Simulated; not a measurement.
# Structural relaxation of random alloy of the monolayer 2H MoS2-MoSe2 line, x = 0.5 (75 atoms), part 2 of 3

Aim: bring random alloy of the monolayer 2H MoS2-MoSe2 line, x = 0.5 (75 atoms) to a nearby minimum of the energy and see what moves.

Kohn-Sham DFT, PBE, PAW (set soft_2, large core), plane waves.

The cell: 25 Mo, 25 Se and 25 S. The host structure and its lattice constant were typed by rule, without a check against the phase diagram. Only the Γ point is sampled in the main run, in a cell whose shortest periodic width is 14 Å.

So far. Step 3 (Relaxation): The relaxation changed the energy by -47.3 meV/atom, and atoms moved by 0.095 Å r.m.s., 0.19 Å at most.

## 4. Distances and neighbours after relaxation

Bonds before and after, by the cutoffs listed below:

```
 pair  bonds before  bonds after  mean before (Å)  mean after (Å)  spread before (Å)  spread after (Å)
 Mo-S            75           75            2.480           2.413              0.027             0.004
Mo-Se            75           75            2.479           2.542              0.024             0.005
```

Normalised to the volume that the atoms fill. Pair distribution functions g(r), in bins of 0.2 Å:

```
r (Å)  total  Mo-Mo   Mo-S  Mo-Se   S-S  S-Se  Se-Se
 2.40   2.28   0.00  10.25   0.00  0.00  0.00   0.00
 2.60   2.10   0.00   0.00   9.45  0.00  0.00   0.00
 2.80   0.00   0.00   0.00   0.00  0.00  0.00   0.00
 3.00   0.06   0.00   0.00   0.00  0.51  0.00   0.00
 3.20   3.83  10.56   0.00   0.00  6.33  6.63   4.22
 3.40   0.35   0.88   0.00   0.00  0.00  0.00   2.31
 3.60   0.00   0.00   0.00   0.00  0.00  0.00   0.00
 3.80   0.00   0.00   0.00   0.00  0.00  0.00   0.00
 4.00   0.93   0.00   3.55   0.63  0.00  0.00   0.00
 4.20   0.68   0.00   0.14   2.92  0.00  0.00   0.00
 4.40   0.33   0.00   0.00   0.00  3.00  0.00   0.00
 4.60   0.72   0.00   0.00   0.00  0.00  2.91   0.67
 4.80   0.22   0.00   0.00   0.00  0.00  0.00   2.02
 5.00   0.00   0.00   0.00   0.00  0.00  0.00   0.00
 5.20   1.86   0.00   4.49   3.92  0.00  0.00   0.00
 5.40   0.10   0.00   0.00   0.45  0.00  0.00   0.00
 5.60   1.24   3.71   0.00   0.00  1.74  2.03   1.63
 5.80   0.03   0.10   0.00   0.00  0.00  0.05   0.10
 6.00   0.00   0.00   0.00   0.00  0.00  0.00   0.00
 6.20   0.00   0.00   0.00   0.00  0.00  0.00   0.00
 6.40   0.81   1.43   0.00   0.00  2.26  1.45   0.69
 6.60   0.78   1.44   0.00   0.00  0.68  1.38   2.16
 6.80   0.12   0.00   0.55   0.02  0.00  0.00   0.00
 7.00   0.98   0.00   1.97   2.46  0.00  0.00   0.00
 7.20   0.36   0.00   0.00   0.00  1.13  1.06   0.00
 7.40   0.15   0.00   0.00   0.00  0.00  0.14   1.07
 7.60   0.32   0.00   0.94   0.52  0.00  0.00   0.00
 7.80   0.13   0.00   0.09   0.50  0.00  0.00   0.00
```

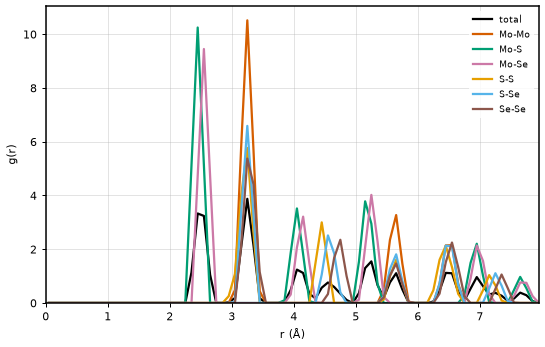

Pair distribution functions, lightly smoothed.

Bonds by pair of elements; cutoffs follow the first minimum of g(r), held within bounds set by covalent radii, and pairs that aren't listed don't count as bonded:

```
pair A-B  cutoff (Å)  bonds  mean length (Å)  spread (Å)  shortest (Å)  B about A  A about B
    Mo-S        3.03     75             2.41       0.004          2.40          3          3
   Mo-Se        3.21     75             2.54       0.005          2.53          3          3
```

How many atoms have how many bonded neighbours:

```
element  mean   3   6
     Mo     6   0  25
      S     3  25   0
     Se     3  25   0
```

Bond angles, per cent of each kind in bins of 5°:

```
angle (°)  S-Mo-Se  S-Mo-S  Se-Mo-Se  Mo-S-Mo  Mo-Se-Mo
    75–80      0.0    17.2      12.9      0.0      52.0
    80–85     59.8    40.9      47.3     86.7      48.0
    85–90      0.0     2.1       0.0     13.3       0.0
    90–95      0.0     0.0       0.0      0.0       0.0
   95–100      0.0     0.0       0.0      0.0       0.0
  100–105      0.0     0.0       0.0      0.0       0.0
  105–110      0.0     0.0       0.0      0.0       0.0
  110–115      0.0     0.0       0.0      0.0       0.0
  115–120      0.0     0.0       0.0      0.0       0.0
  120–125      0.0     0.0       0.0      0.0       0.0
  125–130      0.0     0.0       0.0      0.0       0.0
  130–135     11.1    26.9       3.2      0.0       0.0
  135–140     29.1    12.9      36.6      0.0       0.0
```

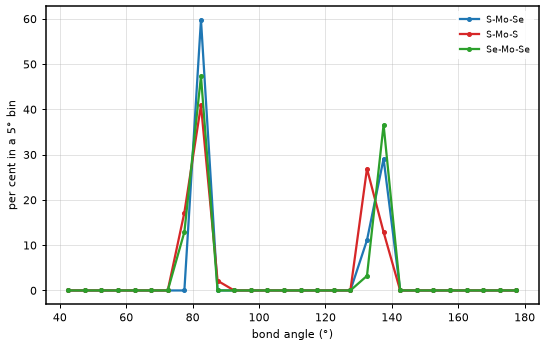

Distributions of the most common bond angles.

Bond angles (no mean is given where the spread exceeds 20°):

```
   angle  count  mean (°)  spread (°)
 S-Mo-Se    189         -           -
  S-Mo-S     93         -           -
Se-Mo-Se     93         -           -
 Mo-S-Mo     75        84         0.9
Mo-Se-Mo     75      80.1         0.8
```

Counting bonds as in the table, all Mo atoms have 6, all S atoms have 3 and all Se atoms have 3 bonded neighbours.

## 5. Single point at the relaxed geometry

The electronic structure is read at the final geometry, in a run of its own.

Input file input.yaml:

```yaml
crystal:
  lattice:
    - [16.25, 0.0, 0.0]
    - [-8.125, 14.07291, 0.0]
    - [0.0, 0.0, 18.5]
  atoms:
    - { symbol: Mo, position: [0.99865, 0.00056, 0.49891] }
    - { symbol: Se, position: [0.13461, 0.0684, 0.58978] }
    - { symbol: Se, position: [0.13359, 0.06534, 0.4078] }
    - { symbol: Mo, position: [0.00056, 0.19924, 0.49823] }
    [... 65 atom lines left out ...]
    - { symbol: Mo, position: [0.79703, 0.59992, 0.50427] }
    - { symbol: Se, position: [0.93484, 0.66828, 0.59362] }
    - { symbol: Se, position: [0.93079, 0.66589, 0.41167] }
    - { symbol: Mo, position: [0.7969, 0.79742, 0.50096] }
    - { symbol: Se, position: [0.93275, 0.86799, 0.59171] }
    - { symbol: Se, position: [0.93175, 0.86424, 0.40953] }
kpoints:
  mp_grid: { grid: [1, 1, 1] }
hamiltonian:
  xc: pbe
  pseudopotentials: { kind: paw, core: large }
scf:
  occupations: { method: fermi_dirac, width: 0.025 }
output:
  forces: true
  populations: true
  dos:
    method: { smearing: { sigma: 0.08 } }
    de: 0.05
    projected: { site_lists: { Mo: [Mo], S: [S], Se: [Se] } }
  eigenvalues: true
  write_density: true
  write_potential: true
  volumetric_format: npy
```

Run with:

```bash
$ dft run input.yaml --threads 6 --pin off --max-ram 102400MiB --backend cuda --events-out ev --progress --plain --runs-dir out
```

Numbers of over 12 decimals in the logs are rounded to 6 here.

What it wrote:

```text
[...]
GPU FFT provider: cuFFT
GPU libraries: cuBLAS 13.8.2, cuFFT 12.4.0, cuSOLVER 12.3.4
Crystal: 75 atoms, lattice volume = 4230.669 Å³
Basis set: ecut = 420 eV, 82609 PW (Γ), exchange–correlation on 240×240×250 points (8 copies of the dense FFT grid, shifted against one another)
Bands: 400, of which v1, the nominal top of the filled ones, is band 325 counted from 1 (324 counted from 0)
Symmetry: 1 space group operations
[...]
k-points: 1
[...]
GPU buffer pool allocated for 1800000 grid points (all kernels)
[...]
SCF iter   1: F=—  HF=-210998.511534 eV  |F-HF|=—  |Δ(HF+E_count)|=         —  Δρ=4.70e-2  dr2=1.44e2  ethr=3.10e-3  ⟨swp⟩=9.0  Hψ=1930  notcnv=0
[...]
SCF iter  18: F=-210966.340618 eV  HF=-210966.340618 eV  |F-HF|=3.50e-8  |Δ(HF+E_count)|=   3.32e-9  Δρ=7.39e-7  dr2=5.26e-8  ethr=1.54e-11  ⟨swp⟩=13.0  Hψ=3279  notcnv=0
SCF 1 converged in 18 iterations: F = -210966.340618 eV  dr2 = 5.26e-8
[...]
SCF converged after 18 iterations
Free energy (F): -210966.340618 eV
[...]
Internal energy: -210966.340618 eV  (E = F + TS)
E sigma→0 (E₀):  -210966.340618 eV
Fermi energy:    0.571229 eV
[...]
--- Forces (eV/Å), atoms counted from 1 ---
  atom   1  Mo    -0.00124469    -0.00201791    -0.00037013
  atom   2  Se     0.00026858     0.00142416    -0.00208835
  atom   3  Se    -0.00116580     0.00032141    -0.00060763
  atom   4  Mo    -0.00173584     0.00084401     0.00187702
  atom   5  S     -0.00149363    -0.00014572    -0.00118989
  atom   6  Se    -0.00072029     0.00087669    -0.00320672
  atom   7  Mo     0.00113130    -0.00190807     0.00021692
  atom   8  Se    -0.00159473     0.00039855    -0.00086610
  atom   9  Se    -0.00191653    -0.00006604     0.00002702
  atom  10  Mo     0.00143345    -0.00443547    -0.00050455
  atom  11  S      0.00041456    -0.00141960    -0.00001875
  atom  12  Se     0.00086074    -0.00186080     0.00019405
  atom  13  Mo    -0.00101722     0.00270525     0.00228912
  atom  14  S      0.00146873     0.00003205    -0.00048997
[...]
atom  74  Se    -0.00049183    -0.00049610     0.00014123
  atom  75  Se    -0.00033413    -0.00188156    -0.00200629
  max |Σ_I F_I| component: 6.22e-5 eV/Å
--- Band table (eV) ---
[...]
--- Löwdin populations: 75 sites ---
  site symbol       q [e]
     0     Mo     13.6764
     1     Se      6.0435
     2     Se      6.0595
[...]
74     Se      6.0513
  spilling = 0.007504 (of n_electrons = 650.000000)
```

Run time: 7.5 s. Hardware: 1 × NVIDIA H100 80GB HBM3 with 6 threads of AMD EPYC 7R13 (Zen 3), shared host; peak memory 1.9 GiB.

That memory is the host's; the program planned up to 7.5 GiB on the GPU.

Numbers from this run:

```yaml
free_energy: -210966.3406 eV
free_energy_per_atom: -2812.8845 eV/atom
scf_cycles: 18
r_m_s_force_component: 0.00162 eV/Å
longest_force: 0.00507 eV/Å
fermi_energy: 0.5712 eV
spacing_of_highest_filled_and_lowest_empty_level: 1.845 eV
potential_in_mid_vacuum_over_the_fermi_level: 4.755 eV
potential_4p5_a_over_the_upper_face: 4.789 eV
potential_4p5_a_under_the_lower_face: 4.722 eV
spilling_of_the_projection: 0.007504
```

Löwdin charges by element (they lack the spilled electrons, 0.065 e an atom on average):

```
element  coordination  atoms  mean charge (e)  spread    least     most
     Mo           all     25            0.331  0.0044    0.320    0.338
      S           all     25          -0.0861  0.0032  -0.0931  -0.0811
     Se           all     25          -0.0499  0.0057  -0.0636  -0.0413
```

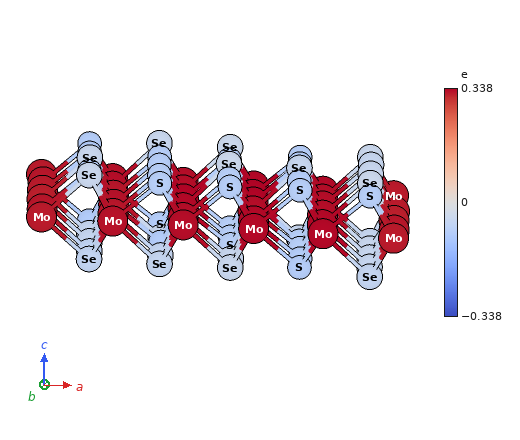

Atoms coloured by Löwdin charge. Bonds to atoms that aren't drawn are left out. Some periodic images of atoms are drawn too.

Density of states as counts of states in windows of 1 eV (from the Fermi level), total and the larger projections:

```
from (eV)  to (eV)  total  Mo d  Se p   S p   S s  Se s
      -18      -16    0.0   0.0   0.0   0.0   0.0   0.0
      -16      -15    0.3   0.0   0.0   0.0   0.1   0.1
      -15      -14   13.7   0.2   0.2   0.2   3.9   4.6
      -14      -13   63.9   5.9   1.0   0.9  25.5  27.1
      -13      -12   22.1   3.4   0.1   0.1   9.9   8.4
      -12       -7    0.0   0.0   0.0   0.0   0.0   0.0
       -7       -6   17.8   4.3   4.7   6.9   0.3   0.3
       -6       -5   57.0  16.4  16.8  20.2   0.7   0.6
       -5       -4   67.7  20.3  18.0  22.5   1.9   1.9
       -4       -3   60.9  19.7  19.3  19.6   0.5   0.4
       -3       -2   73.2  21.9  26.8  21.6   0.8   0.8
       -2       -1   68.0  33.6  17.6  13.8   0.5   0.3
       -1        0    5.4   3.7   0.7   0.8   0.0   0.0
        0        1    9.5   6.2   1.7   1.0   0.0   0.0
        1        2  101.6  62.7  17.2  15.2   1.1   1.1
```

The stored curve holds about 450 of the 650 electrons; the rest, give or take the few that broadening carries across the Fermi level, lie in deeper levels below its range.

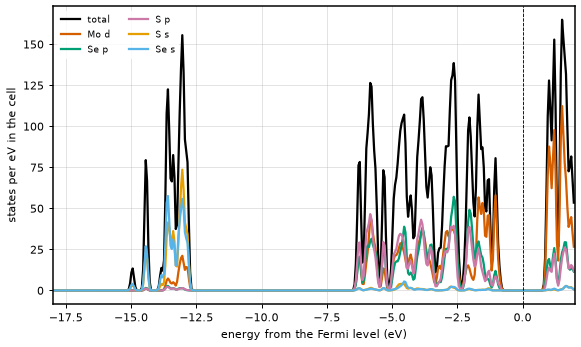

Total and projected density of states, with the broadening of the input.

The levels nearest the highest filled one (over half full), pooled over k-points and spins:

```
level less the highest filled one (eV)  occupation
                                -0.142           2
                                -0.140           2
                                -0.133           2
                                -0.117           2
                                -0.112           2
                                     0           2
                                  1.85           0
                                  1.86           0
                                  1.87           0
                                  1.89           0
                                  1.90           0
                                  1.92           0
```

Planar average of the electrostatic potential energy along the normal, with the Fermi level as zero, after a running mean with a triangular window 4 Å wide at its base:

```
height (Å)  potential energy (eV)
       0.0                   4.75
       0.7                   4.75
       1.5                   4.74
       2.2                   4.73
       3.0                   4.72
       3.7                   4.71
       4.4                   4.66
       5.2                   4.25
       5.9                   2.25
       6.7                  -1.46
       7.4                  -6.17
       8.1                  -9.78
       8.9                 -11.68
       9.5                 -11.78
      10.2                  -9.87
      11.0                  -6.44
      11.7                  -1.76
      12.4                   1.99
      13.2                   4.19
      13.9                   4.74
      14.7                   4.79
      15.4                   4.79
      16.1                   4.78
      16.9                   4.77
      17.6                   4.76
      18.4                   4.76
```

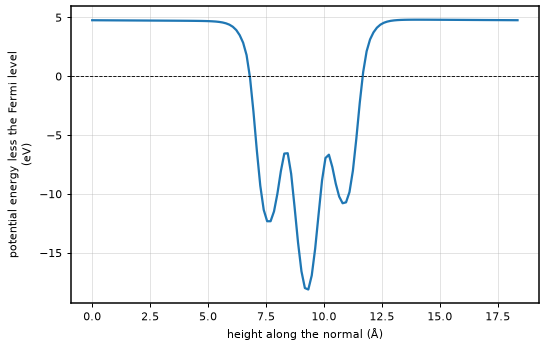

Planar average of the electrostatic potential energy; the dashed line is the Fermi level.

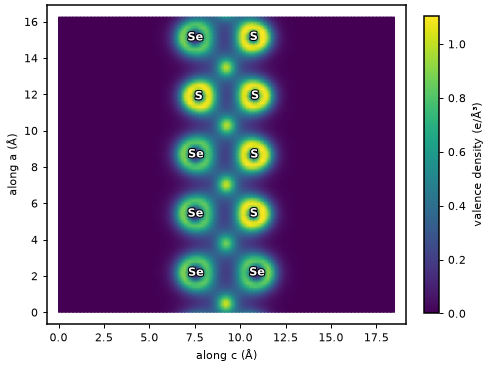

Valence density in the ca plane at fractional y = 0.065, with atoms of Se and S within 0.2 Å of it. It is the smooth field of the valence electrons, not physical close to the nuclei.

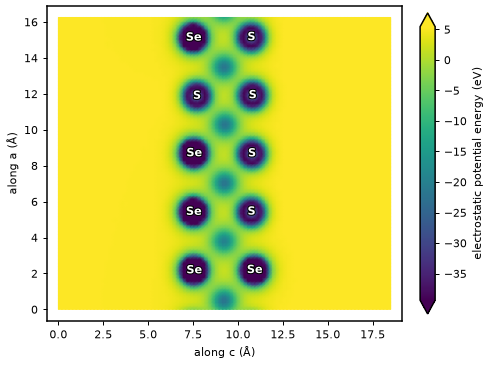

Electrostatic potential energy in the ca plane at fractional y = 0.065, with atoms of Se and S within 0.2 Å of it. With pseudopotentials it is smooth inside the atoms' cores, unlike the true potential.

Mean Löwdin charges: Mo +0.33, S -0.09, Se -0.05 e (they miss 0.75 % of the electrons, so they add up to more than the cell's charge). Charges this small depend on the projection, at times even in sign. The largest share in the top eV of filled states is Mo d (57 % of the projected weight), and in the lowest eV of empty states Mo d (64 % of the projected weight). The potential stands 5.70 eV above the highest filled level over the upper face and 5.63 eV under the lower one, a reading of the ionisation potential at this level on the run's k-points, but a rough one: there is no dipole correction, and the values are taken inside the vacuum, not at the faces.

A closer look about Mo49, picked at random: 13 atoms, nearest first, numbered in the order of the input, with positions taken from that point.

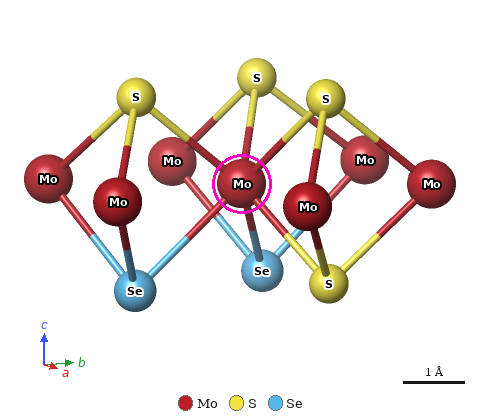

The atoms of the table, within 3.3 Å (arrows a, b, c point along x, y, z); some may hide others; the central atom is ringed.

```
atom      x      y      z  distance (Å)  bonds  Löwdin charge (e)
Mo49   0.00   0.00   0.00          0.00      6               0.34
 S51   1.61   0.94  -1.52          2.40      3              -0.09
 S32  -0.01  -1.86   1.53          2.41      3              -0.08
 S50   1.59   0.89   1.58          2.41      3              -0.09
 S35  -1.65   0.90   1.52          2.42      3              -0.08
Se36  -1.61   0.98  -1.71          2.55      3              -0.05
Se33   0.02  -1.89  -1.70          2.55      3              -0.05
Mo67   1.58   2.77   0.06          3.19      6               0.33
Mo64   3.19  -0.04   0.02          3.19      6               0.33
Mo31  -1.62  -2.81   0.01          3.25      6               0.33
Mo46   1.63  -2.82   0.03          3.25      6               0.33
Mo34  -3.26   0.00  -0.04          3.26      6               0.33
Mo52  -1.65   2.81   0.06          3.26      6               0.33
```

The column of bonds counts only the pairs Mo-S within 3.03 Å, Mo-Se within 3.21 Å; other neighbours, such as metal atoms beside each other in a compound, aren't counted, and periodic images can show an atom twice.

## 6. K-mesh 2×2×1

A denser mesh tests the sampling of the Brillouin zone.

input.yaml: that of step 5 with these lines changed.

```diff
@@ -8,3 +8,3 @@
 kpoints:
-  mp_grid: { grid: [1, 1, 1] }
+  mp_grid: { grid: [2, 2, 1] }
 hamiltonian:
@@ -22,4 +22 @@
   eigenvalues: true
-  write_density: true
-  write_potential: true
-  volumetric_format: npy
```

What it wrote:

```text
[...]
GPU FFT provider: cuFFT
GPU libraries: cuBLAS 13.8.2, cuFFT 12.4.0, cuSOLVER 12.3.4
Crystal: 75 atoms, lattice volume = 4230.669 Å³
Basis set: ecut = 420 eV, 82609 PW (Γ), exchange–correlation on 240×240×250 points (8 copies of the dense FFT grid, shifted against one another)
Bands: 400, of which v1, the nominal top of the filled ones, is band 325 counted from 1 (324 counted from 0)
Symmetry: 1 space group operations
[...]
k-points: 4
[...]
GPU buffer pool allocated for 1800000 grid points (all kernels)
[...]
SCF iter   1: F=—  HF=-210998.465525 eV  |F-HF|=—  |Δ(HF+E_count)|=         —  Δρ=4.70e-2  dr2=1.43e2  ethr=3.10e-3  ⟨swp⟩=9.0  Hψ=7949  notcnv=0
[...]
SCF iter  17: F=—  HF=-210966.386109 eV  |F-HF|=—  |Δ(HF+E_count)|=   1.66e-8  Δρ=1.30e-6  dr2=2.04e-7  ethr=4.98e-11  ⟨swp⟩=2.2  Hψ=2164  notcnv=0  defer=245
SCF iter  18: F=-210966.386109 eV  HF=-210966.386109 eV  |F-HF|=2.25e-8  |Δ(HF+E_count)|=   3.78e-9  Δρ=6.58e-7  dr2=3.73e-8  ethr=1.54e-11  ⟨swp⟩=14.5  Hψ=9701  notcnv=0
SCF 1 converged in 18 iterations: F = -210966.386109 eV  dr2 = 3.73e-8
[...]
SCF converged after 18 iterations
Free energy (F): -210966.386109 eV
[...]
Internal energy: -210966.386109 eV  (E = F + TS)
E sigma→0 (E₀):  -210966.386109 eV
Fermi energy:    0.524652 eV
[...]
Σ components = -210966.386109   (vs F -210966.386109, Δ=0.00e0)
--- Forces (eV/Å), atoms counted from 1 ---
  atom   1  Mo     0.00313973    -0.00249866     0.00200710
  atom   2  Se    -0.00143979    -0.00086923    -0.00671398
  atom   3  Se    -0.00291066     0.00091911     0.00595581
  atom   4  Mo    -0.00628339     0.00114711     0.00405284
[...]
atom  75  Se    -0.00072928    -0.00451329     0.00038984
  max |Σ_I F_I| component: 5.67e-6 eV/Å
--- Band table (eV) ---
[...]
--- Löwdin populations: 75 sites ---
  site symbol       q [e]
     0     Mo     13.6761
     1     Se      6.0434
     2     Se      6.0592
[...]
74     Se      6.0513
  spilling = 0.007546 (of n_electrons = 650.000000)
```

It took 11 s on 1 × NVIDIA H100 80GB HBM3 with 6 threads; peak memory 3.9 GiB.

That memory is the host's; the program planned up to 35.9 GiB on the GPU.

Geometry and reference: those of the single point at the relaxed geometry.

Forces differ from those of the single point at the relaxed geometry by 2.8 meV/Å r.m.s.; the energy by -0.61 meV/atom and the gap by -0.11 eV. It took 11 s and 18 cycles; the reference's time can't be set against it, since the two runs asked for unlike analyses.

(Part 2 of 3 ends here.)

[Logs are printed without paths, hosts, clocks, repeated set-up lines and the standing remarks that a program may print on its own settings, such as how far it seeks lower states.]

[Hosts, paths, dates, database ids (printed as entryN), source tags and the programs' standing remarks are cut or masked in the printed files.]
